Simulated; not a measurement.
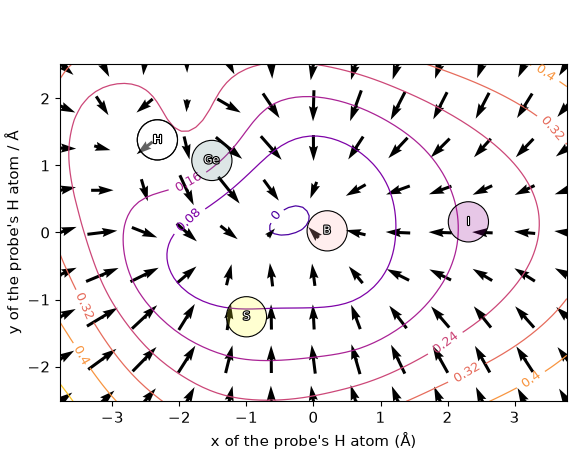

Energy landscape of BGeH₂IS (SMILES I[B]1[S][GeH2]1) with the probe H. The probe is moved over a plane parallel to the molecule's main plane, 3.78 Å above it. The first coordinate is: x of the probe's H atom; the second: y of the probe's H atom. Nothing is relaxed (molecule and probe rigid). The grid has 13 × 9 points. Points are written as (first, second). Energies are in kcal/mol, from the lowest grid point. Theory: UKS PBE-D4/def2-SVPD.

Drawn: contour lines labelled in kcal/mol, dots at the grid points, arrows along the force (downhill), their lengths compressed, labelled circles for the molecule's atoms, projected on the plane. Between grid points the surface is interpolated. 

### Describe this landscape.

The lowest grid point is at (−0.63 Å, 0.00 Å) [nearest 1 H at 3.32 Å]. No other kind of well shows on this grid. The highest grid point, (−3.78 Å, −2.52 Å), lies 0.501 kcal/mol above the lowest. Fitted over the points near the minimum, the curvatures are about 0.0026 and 0.0068 eV/Å² along the soft and the stiff direction.

The input of one point:

```yaml
crystal:
  periodic: [false, false, false]
  atoms:
    - { symbol: I, position_ang: [2.311292, 0.158606, 0.000117] }
    - { symbol: B, position_ang: [0.204411, 0.024476, -0.000286] }
    - { symbol: S, position_ang: [-0.999762, -1.257553, 8.3e-05] }
    - { symbol: Ge, position_ang: [-1.515941, 1.074471, 8.6e-05] }
    - { symbol: H, position_ang: [-2.328269, 1.381851, 1.280277] }
    - { symbol: H, position_ang: [-2.328626, 1.381776, -1.279851] }
    - { symbol: H, position_ang: [-0.63, 0.0, 3.78] }
magnetization:
  spin_polarized: true
  initial_magnetization: 1
basis:
  gaussian: { orbitals: def2-SVPD }
hamiltonian:
  xc: pbe
  dispersion: d4
output:
  forces: true
```

Each point was launched as `dft run input.yaml --threads 1 --pin off --max-ram 2560MiB --backend cpu --events-out ev --progress --plain --runs-dir out`. The whole map (117 points run) took 51 min on 1 thread of Arm Neoverse N1, on a shared host.
